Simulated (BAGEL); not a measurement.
**AlF3 (SMILES [F][Al]([F])[F]) at RI-MP2/6-311+G(d,p) (density fitting with qzvpp-jkfit)**

What is the energy change on altering one bond length of AlF3 at RI-MP2/6-311+G** (density fitting with qzvpp-jkfit)? 

Program for the calculation: BAGEL 1.2.2.

1 further run of the same task is left out (set aside as unsound or not needed).

### Step 1. The molecule

AlF3: 4 atoms, total charge 0, spin state singlet. SMILES: `[F][Al]([F])[F]`. The shape comes from GFN2-xTB, which is rough for such elements, and wasn't checked as a minimum.

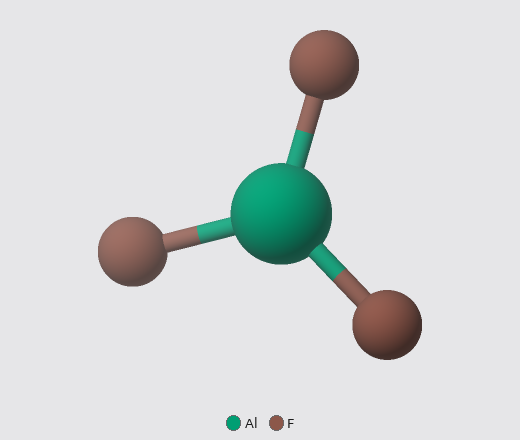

Viewed from a chosen angle; aluminium teal, fluorine brown.

### Step 2. A single-point energy at RI-MP2/6-311+G(d,p) (density fitting with qzvpp-jkfit)

Input file input.json:

```json
{ "bagel": [

{
  "title": "molecule",
  "basis": "6-311+gss.json",
  "df_basis": "qzvpp-jkfit",
  "angstrom": true,
  "geometry": [
    { "atom": "Al", "xyz": [      -0.000200,      -0.000290,      -0.001260 ] },
    { "atom": "F", "xyz": [       1.630840,      -0.027090,       0.013490 ] },
    { "atom": "F", "xyz": [      -0.791540,       1.425990,      -0.016640 ] },
    { "atom": "F", "xyz": [      -0.839100,      -1.398610,       0.004400 ] }
  ]
},

{ "title": "hf" },

{ "title": "mp2", "ncore": 8 }

]}
```

The basis set 6-311+G** is read from a file made from the Basis Set Exchange's data (not shown).

Started as:

```console
BAGEL_NUM_THREADS=1 BAGEL input.json > input.out
```

Log:

```text
* using 1 threads per process

  ===============================================================
  ===============================================================

  *** Geometry ***

  { "atom" : "Al", "xyz" : [     -0.000378,     -0.000548,     -0.002381 ] },
  { "atom" : "F", "xyz" : [      3.081841,     -0.051193,      0.025492 ] },
  { "atom" : "F", "xyz" : [     -1.495794,      2.694731,     -0.031445 ] },
  { "atom" : "F", "xyz" : [     -1.585669,     -2.642990,      0.008315 ] },

  Number of auxiliary basis functions:      359

  Since a DF basis is specified, we compute 2- and 3-index integrals:
    o Being stored without compression. Storage requirement is 0.026 GB

  Number of basis functions:       96
  Number of electrons      :       40

    * METHOD: MOLECULE                             0.11

  *** RHF ***

  === Nuclear Repulsion ===
   159.3952553357

      * DIIS with orbital gradients will be used.

  === RHF iteration (6-311+gss.json) ===
      0       -540.05765382          0.04326173           0.04
      1       -540.31482197          0.03256202           0.04
      2       -540.55269334          0.00099844           0.04
      3       -540.55324511          0.00015768           0.04
      4       -540.55326056          0.00003854           0.04
      5       -540.55326150          0.00001082           0.04
      6       -540.55326158          0.00000229           0.04
      7       -540.55326158          0.00000102           0.04
      8       -540.55326158          0.00000020           0.04
      9       -540.55326158          0.00000005           0.04
     10       -540.55326158          0.00000003           0.04
     11       -540.55326158          0.00000001           0.04
    * SCF iteration converged.

    * Permanent dipole moment:
           (    0.001191,     0.001655,     0.006170) a.u.

    * METHOD: HF                                   0.60

  *** RHF ***

  === Nuclear Repulsion ===
   159.3952553357

      * DIIS with orbital gradients will be used.

  === RHF iteration (6-311+gss.json) ===
      0       -540.55326158          0.00000000           0.04
    * SCF iteration converged.

    * Permanent dipole moment:
           (    0.001191,     0.001655,     0.006170) a.u.

  === DF-MP2 calculation ===

    * freezing 8 orbitals
    * 3-index integral transformation done
    * assembly done

      MP2 correlation energy:   -0.6861872729      0.03

      MP2 total energy:       -541.2394488528

    * METHOD: MP2                                  0.12

  ===============================================================
```

It took 1 s on 1 thread of Arm Neoverse V2, shared host; peak memory 0.099 GiB.

### Step 3. The distorted shape

Input file calc.json:

```json
{ "bagel": [

{
  "title": "molecule",
  "basis": "6-311+gss.json",
  "df_basis": "qzvpp-jkfit",
  "angstrom": "true",
  "geometry": [
    { "atom": "Al", "xyz": [       0.125650,       0.209483,      -0.002109 ] },
    { "atom": "F", "xyz": [       1.756690,       0.182683,       0.012641 ] },
    { "atom": "F", "xyz": [      -0.665690,       1.635763,      -0.017489 ] },
    { "atom": "F", "xyz": [      -0.839100,      -1.398610,       0.004400 ] }
  ]
},

{ "title": "hf" },

{ "title": "mp2", "ncore": 8 }

]}
```

The basis set 6-311+G** is read from a file made from the Basis Set Exchange's data (not shown).

Started as:

```console
BAGEL_NUM_THREADS=1 BAGEL calc.json > calc.out
```

Log:

```text
* using 1 threads per process

  ===============================================================
  ===============================================================

  *** Geometry ***

  { "atom" : "Al", "xyz" : [      0.237444,      0.395865,     -0.003985 ] },
  { "atom" : "F", "xyz" : [      3.319663,      0.345221,      0.023888 ] },
  { "atom" : "F", "xyz" : [     -1.257972,      3.091144,     -0.033049 ] },
  { "atom" : "F", "xyz" : [     -1.585669,     -2.642990,      0.008315 ] },

  Number of auxiliary basis functions:      359

  Since a DF basis is specified, we compute 2- and 3-index integrals:
    o Being stored without compression. Storage requirement is 0.026 GB

  Number of basis functions:       96
  Number of electrons      :       40

    * METHOD: MOLECULE                             0.11

  *** RHF ***

  === Nuclear Repulsion ===
   152.3026875558

      * DIIS with orbital gradients will be used.

  === RHF iteration (6-311+gss.json) ===
      0       -540.01150912          0.04389298           0.04
      1       -540.25172562          0.03471222           0.04
      2       -540.52702634          0.00130443           0.04
      3       -540.52765471          0.00072170           0.04
      4       -540.52780409          0.00010565           0.04
      5       -540.52781022          0.00002650           0.04
      6       -540.52781076          0.00000730           0.04
      7       -540.52781080          0.00000183           0.04
      8       -540.52781081          0.00000048           0.04
      9       -540.52781081          0.00000022           0.04
     10       -540.52781081          0.00000008           0.04
     11       -540.52781081          0.00000003           0.04
     12       -540.52781081          0.00000001           0.04
    * SCF iteration converged.

    * Permanent dipole moment:
           (   -0.216311,    -0.360882,     0.007553) a.u.

    * METHOD: HF                                   0.64

  *** RHF ***

  === Nuclear Repulsion ===
   152.3026875558

      * DIIS with orbital gradients will be used.

  === RHF iteration (6-311+gss.json) ===
      0       -540.52781081          0.00000000           0.04
    * SCF iteration converged.

    * Permanent dipole moment:
           (   -0.216311,    -0.360882,     0.007553) a.u.

  === DF-MP2 calculation ===

    * freezing 8 orbitals
    * 3-index integral transformation done
    * assembly done

      MP2 correlation energy:   -0.6930395780      0.03

      MP2 total energy:       -541.2208503854

    * METHOD: MP2                                  0.12

  ===============================================================
```

It took 1 s on 1 thread of Arm Neoverse V2, shared host; peak memory 0.099 GiB.

### Step 4. Results

Level: RI-MP2/6-311+G** (density fitting with qzvpp-jkfit), 8 core orbitals frozen.

```
                                                          quantity          value
                                         first shape: total energy  -541.23945 Eh
          first shape: correlation energy (8 core orbitals frozen)     -686.2 mEh
                                     distorted shape: total energy  -541.22085 Eh
      distorted shape: correlation energy (8 core orbitals frozen)     -693.0 mEh
energy change with the Al1–F4 bond stretched from 1.631 to 1.875 Å       0.506 eV
```

In words: With the Al1–F4 bond stretched from 1.631 to 1.875 Å the energy rises by 0.51 eV (11.7 kcal/mol). The first shape isn't relaxed at this level, so the change isn't measured from a minimum.
